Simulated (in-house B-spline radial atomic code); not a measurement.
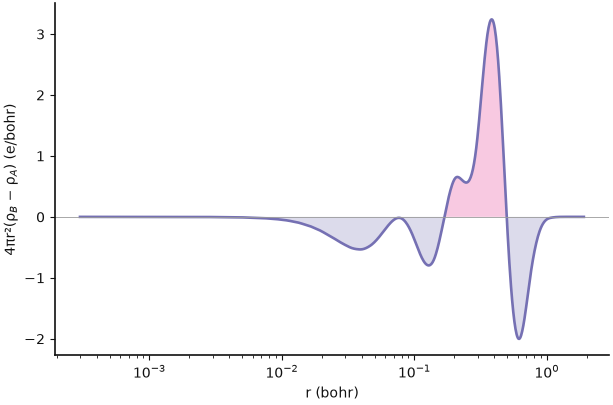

The Ho⁶⁵⁺ ion was computed in two configurations: 1s1 5g1 (open shells shared over both j by 2j + 1); 1s1 5p1 (open shells shared over both j by 2j + 1). Computed with an in-house B-spline radial code: Dirac-Hartree-Fock, average of configuration, Fermi nucleus, basis-set limit.

The plot shows the radial density of run B less that of run A; on the logarithmic r axis, areas aren't charges.

Q: Assign A and B and describe the change of the density.

Answer: A is 1s1 5p1 (open shells shared over both j by 2j + 1); B is 1s1 5g1 (open shells shared over both j by 2j + 1). B holds 0.52 electrons more than A where the difference is positive (most at r = 0.38 bohr) and 0.52 electrons fewer where it is negative (most at r = 0.61 bohr), with no net change. The energy of B less that of A is 55.1 eV.

Two timed runs behind this needed 0.19 s of wall time each, on one thread (processor not recorded).
